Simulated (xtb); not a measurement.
# C2H4BCl (SMILES ClB1CC1): levels of theory compared

Aim: a comparison of 3 runs (GFN-FF, GFN2-xTB, GFN1-xTB) of C2H4BCl. 

Program for the calculation: xtb 6.7.1.

1 further run of the same task is left out (set aside as unsound or not needed).

### 1 The system as given

C2H4BCl: 8 atoms, total charge 0, spin state singlet. As SMILES, `ClB1CC1`. Geometry: relaxed at PBE0-D4/def2-TZVP.

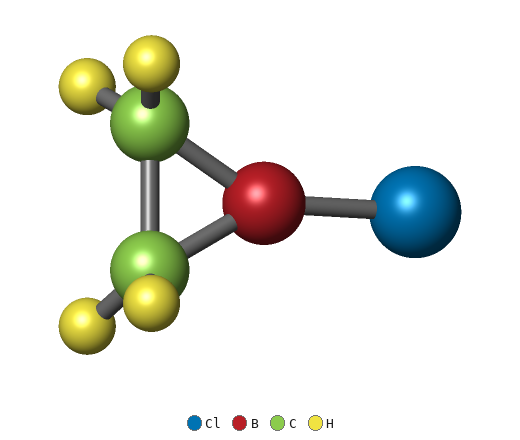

Viewed from a chosen angle; chlorine blue, boron red, carbon green, hydrogen yellow.

### 2 Energy and gradient at GFN-FF (run 1)

Contents of xcontrol:

```
$chrg 0
$spin 0
$end
```

Contents of geom.xyz:

```xyz
8
C2H4BCl
Cl    -2.49300     0.74270    -0.41970
B     -0.86860     0.25640    -0.15200
C      0.56470     0.63520     0.15160
C      0.15130    -0.85700    -0.05140
H      1.18970     1.08290    -0.61610
H      0.85370     0.93500     1.15510
H      0.51530    -1.35230    -0.94730
H      0.17910    -1.50010     0.82390
```

Launch:

```console
$ xtb geom.xyz -I xcontrol --grad --gff | tee run.log
```

Output:

```text
* xtb version 6.7.1
[...]
         ::                     SUMMARY                     ::
         :::::::::::::::::::::::::::::::::::::::::::::::::::::
         :: total energy              -1.097066963714 Eh    ::
         :: gradient norm              0.022481862575 Eh/a0 ::
         ::.................................................::
         :: bond energy               -1.170157937140 Eh    ::
         :: angle energy               0.035636054943 Eh    ::
         :: torsion energy             0.005740235440 Eh    ::
         :: repulsion energy           0.041632020336 Eh    ::
         :: electrostat energy        -0.006789331820 Eh    ::
         :: dispersion energy         -0.003141486451 Eh    ::
         :: HB energy                  0.000000000000 Eh    ::
         :: XB energy                  0.000000000000 Eh    ::
         :: bonded atm energy          0.000013480977 Eh    ::
         :: external energy            0.000000000000 Eh    ::
         :: add. restraining           0.000000000000 Eh    ::
         :: total charge              -0.000000000000 e     ::
[...]
molecular dipole:
                 x           y           z       tot (Debye)
 q only:        0.843      -0.252       0.139       2.264
           -------------------------------------------------
          | TOTAL ENERGY               -1.097066963714 Eh   |
          | GRADIENT NORM               0.022481862575 Eh/α |
           -------------------------------------------------
########################################################################
[WARNING] Runtime exception occurred
-1- gfnff_setup: Could not read topology file.
########################################################################
[...]
```

Standard error:

```text
normal termination of xtb
```

Run time: 0.049 s. Hardware: 1 thread of Intel Xeon Platinum 8375C at 2.90GHz (Ice Lake), shared host.

### 3 Energy and gradient at GFN2-xTB (run 2)

Contents of .CHRG:

```
0
```

Contents of .UHF:

```
0
```

Contents of struc.xyz:

```xyz
8

Cl    -2.493000     0.742700    -0.419700
B     -0.868600     0.256400    -0.152000
C      0.564700     0.635200     0.151600
C      0.151300    -0.857000    -0.051400
H      1.189700     1.082900    -0.616100
H      0.853700     0.935000     1.155100
H      0.515300    -1.352300    -0.947300
H      0.179100    -1.500100     0.823900
```

Launch:

```console
$ xtb struc.xyz --grad --json --gfn 2 | tee out.txt
```

Output:

```text
* xtb version 6.7.1
[...]
          :  # basis functions                  26          :
[...]
          :  # electrons                        22          :
[...]
          :  Hamiltonian                  GFN2-xTB          :
[...]
          :  net charge                          0          :
          :  unpaired electrons                  0          :
[...]
   *** convergence criteria satisfied after 13 iterations ***
[...]
         ::                     SUMMARY                     ::
         :::::::::::::::::::::::::::::::::::::::::::::::::::::
         :: total energy             -12.072332090175 Eh    ::
         :: gradient norm              0.036404249038 Eh/a0 ::
         :: HOMO-LUMO gap              3.618222189646 eV    ::
         ::.................................................::
         :: SCC energy               -12.197125264787 Eh    ::
         :: -> isotropic ES            0.032641485494 Eh    ::
         :: -> anisotropic ES          0.002307433108 Eh    ::
         :: -> anisotropic XC          0.003370229327 Eh    ::
         :: -> dispersion             -0.003495151043 Eh    ::
         :: repulsion energy           0.124793174612 Eh    ::
         :: add. restraining           0.000000000000 Eh    ::
         :: total charge               0.000000000000 e     ::
         :::::::::::::::::::::::::::::::::::::::::::::::::::::
[...]
        11        2.0000           -0.3781694             -10.2905 (HOMO)
        12                         -0.2452022              -6.6723 (LUMO)
[...]
          | TOTAL ENERGY              -12.072332090175 Eh   |
          | GRADIENT NORM               0.036404249038 Eh/α |
          | HOMO-LUMO GAP               3.618222189646 eV   |
           -------------------------------------------------
[...]
```

Standard error:

```text
normal termination of xtb
```

Run time: 0.072 s. Hardware: 1 thread of Intel Xeon Platinum 8375C at 2.90GHz (Ice Lake), shared host.

### 4 Energy and forces at GFN1-xTB (run 3)

.CHRG is that of step 3.

.UHF is that of step 3.

Contents of input.xyz:

```xyz
8
start
Cl    -2.49300     0.74270    -0.41970
B     -0.86860     0.25640    -0.15200
C      0.56470     0.63520     0.15160
C      0.15130    -0.85700    -0.05140
H      1.18970     1.08290    -0.61610
H      0.85370     0.93500     1.15510
H      0.51530    -1.35230    -0.94730
H      0.17910    -1.50010     0.82390
```

Launch:

```console
$ xtb input.xyz --grad --json --gfn 1 > run.log
```

Output:

```text
* xtb version 6.7.1
[...]
          :  # basis functions                  30          :
[...]
          :  # electrons                        22          :
[...]
          :  Hamiltonian                  GFN1-xTB          :
[...]
          :  net charge                          0          :
          :  unpaired electrons                  0          :
[...]
   *** convergence criteria satisfied after 10 iterations ***
[...]
         ::                     SUMMARY                     ::
         :::::::::::::::::::::::::::::::::::::::::::::::::::::
         :: total energy             -12.034378804752 Eh    ::
         :: gradient norm              0.016713119474 Eh/a0 ::
         :: HOMO-LUMO gap              4.063529322862 eV    ::
         ::.................................................::
         :: SCC energy               -12.172082071335 Eh    ::
         :: -> electrostatic           0.004073459713 Eh    ::
         :: repulsion energy           0.139921037663 Eh    ::
         :: dispersion energy         -0.002217771080 Eh    ::
         :: halogen bond corr.         0.000000000000 Eh    ::
         :: add. restraining           0.000000000000 Eh    ::
         :: total charge              -0.000000000000 e     ::
         :::::::::::::::::::::::::::::::::::::::::::::::::::::
[...]
        11        2.0000           -0.4090878             -11.1318 (HOMO)
        12                         -0.2597559              -7.0683 (LUMO)
[...]
          | TOTAL ENERGY              -12.034378804752 Eh   |
          | GRADIENT NORM               0.016713119474 Eh/α |
          | HOMO-LUMO GAP               4.063529322862 eV   |
           -------------------------------------------------
[...]
```

Standard error:

```text
normal termination of xtb
```

It took 0.076 s on 1 thread of Intel Xeon Platinum 8375C at 2.90GHz (Ice Lake), shared host.

### 5 Overview of the runs

```tsv
run	level	energy (Eh)	dipole moment (D)	dispersion energy (kJ/mol)	largest force (eV/Å)	wall time
1	GFN-FF	-1.097067	2.26	-8.25	0.824	0.049 s
2	GFN2-xTB	-12.072332	1.14	-9.18	1.633	0.072 s
3	GFN1-xTB	-12.034379	0.89	-5.82	0.648	0.076 s
```

### 6 What came out

| quantity | value |
| --- | --- |
| run 3: total energy | -12.03438 Eh |
| run 3: dipole moment | 0.89 D |
| run 3: HOMO energy | -11.13 eV |
| run 3: LUMO energy | -7.07 eV |
| run 3: HOMO–LUMO gap | 4.06 eV |
| run 3: dispersion energy | -5.82 kJ/mol |
| run 3: largest force on an atom | 0.648 eV/Å |

**Reading.** The dipole moment (its size) runs from 0.89 D (GFN1-xTB) to 2.26 D (GFN-FF). Force-field and semi-empirical energies have zeros of their own, so their totals don't compare. All runs together took 0.2 s, the longest 0.076 s.
